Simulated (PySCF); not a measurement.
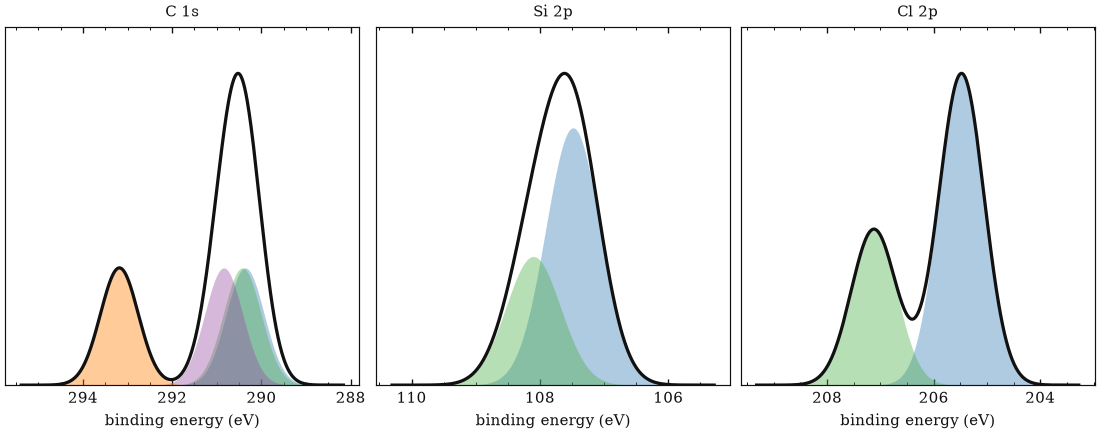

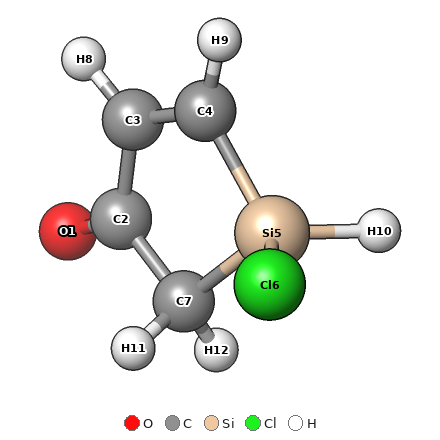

Simulated XPS of C₄H₅ClOSi, SMILES O=C1C=C[Si@@H](Cl)C1. Vertical core-electron binding energies by ΔSCF (PBE0, pcX-2 on the ionised atom, pcseg-1 elsewhere, spin-free X2C; PySCF 2.14.0, at a PBE0-D3(BJ)/def2-SVP geometry (no frequency check)), gas phase, against the vacuum level. One atom of each kind was ionised; within a panel, areas follow the number of like atoms and 2j + 1 (2p levels are split by first-order spin-orbit coupling, an approximation), each panel is scaled alone, Gaussians of 1.0 eV full width. Only the regions named are shown. Lines closer than the width merge in the curve.

Assign the components.

| level | atoms | binding energy (eV) |
| --- | --- | --- |
| C 1s | C2 | 293.2 |
| C 1s | C3 | 290.8 |
| C 1s | C4 | 290.4 |
| C 1s | C7 | 290.4 |
| Si 2p1/2 | Si5 | 108.1 |
| Si 2p3/2 | Si5 | 107.5 |
| Cl 2p1/2 | Cl6 | 207.1 |
| Cl 2p3/2 | Cl6 | 205.5 |

How large is the chemical shift across the C 1s region?

2.8 eV, from C7 at 290.4 eV to C2 at 293.2 eV.

The PySCF run behind this (12 atoms in its input) took 83 s (wall time) on one thread of Arm Neoverse V1, with a peak memory of 0.8 GiB. The host was shared, so the time is rough.
